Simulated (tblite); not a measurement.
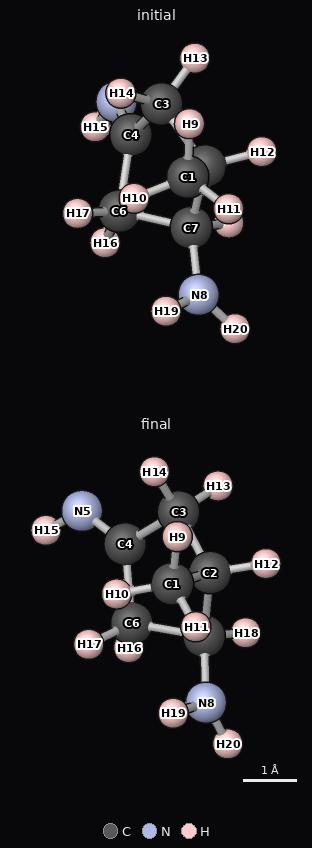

The structure of C6H12N2 (charge +1, multiplicity 2) before (top) and after (bottom) a relaxation, at one scale.

A ball-and-stick model, seen from a free direction.

The calculation used GFN2-xTB geometry optimisation, gas phase in tblite. 

Describe what moved and what it gained.

The energy falls by 59.0 kJ/mol in 118 geometry steps. The largest move after the best rigid fit is that of H15, 1.19 Å. Largest moves by element: H 1.19 Å, N 0.86 Å, C 0.37 Å. Among the contacts that change: C2–C7 1.487 → 1.555 Å, C6–C7 1.515 → 1.561 Å, C4–N5 1.280 → 1.237 Å, C1–H9 1.121 → 1.087 Å. Bond angles that change, for instance: H13–C3–H14 113.8° → 107.3°, C4–N5–H15 121.6° → 127.8°, C2–C3–H14 107.1° → 113.2°. Cost: 0.86 s on 1 thread of Arm Neoverse V1, on a shared host.
